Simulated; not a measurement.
# Is the response still linear at 0.4 V/Å? puckered GeSe 3 layers, AB

The dipole of a slab grows in proportion to a weak field along its normal. Does the weak-field slope carry to a strong field?

**Method.** Plane waves with PAW datasets (the program's set soft_2), PBE-D3(BJ); atoms held at their relaxed places, 18 Å of vacuum, dipole correction, cell area 17.01 Å², 10×12 k-points, smearing 0.02585 eV. Without field the slab has a gap of 1.08 eV.

```tsv
run	field (V/Å)	dipole (e·Å)
run 1	−0.10	−0.14375
run 2	−0.05	−0.07188
run 3	0.00	0.00000
run 4	0.05	0.07188
run 5	0.10	0.14375
run 6	0.40	?
```

Q: Estimate the withheld value from the rows shown.

A least-squares line through the 5 rows shown has slope 1.437520 and intercept 0.000000; no row lies more than 0.00001 e·Å off it. A perfect conductor with that slope would be 180.95 × 1.43752 / 17.01 = 15.29 Å thick. At 0.40 it gives 1.437520 × 0.40 + 0.000000 = 0.57501 e·Å, beyond the rows fitted. Rounding and scatter of the rows alone allow about ±0.00002 e·Å there.

The run itself gives 0.57538 e·Å: a miss of +0.00037 e·Å. That is under 1 % of the induced dipole, so the response is still linear.

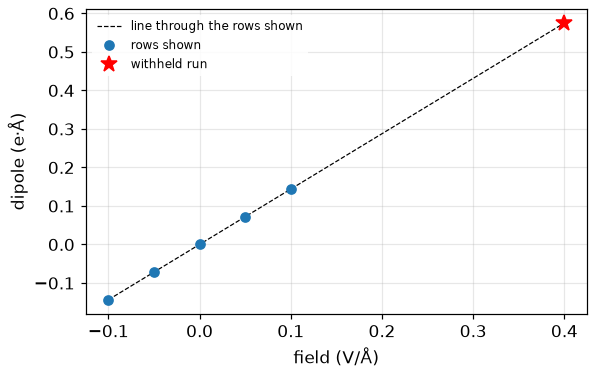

The fit and the withheld run.

Caveats: Ions are held, so this is the electronic response. Of the series that stay linear within 1 %, this collection keeps about one in seven, and it keeps all that bend.

Wall times in the study that this comes from, which may hold more runs than are used here (PBE-D3(BJ), GeSe, 12 atoms, cutoff 420 eV), all on 4 threads of Intel Xeon Platinum 8259CL at 2.50GHz (Skylake/Cascade Lake), shared host:

| run | k-mesh | runs | wall time |
| --- | --- | --- | --- |
| cell relaxation | 8×8×1 | 1 | 11 min |
| SCF, bands and DOS | 10×12×1 | 1 | 2.7 min |
| SCF and bands | 10×12×1 | 10 | 2.7 to 3.6 min each |

[Logs are printed without paths, hosts, clocks, repeated set-up lines and the standing remarks that a program may print on its own settings, such as how far it seeks lower states.]
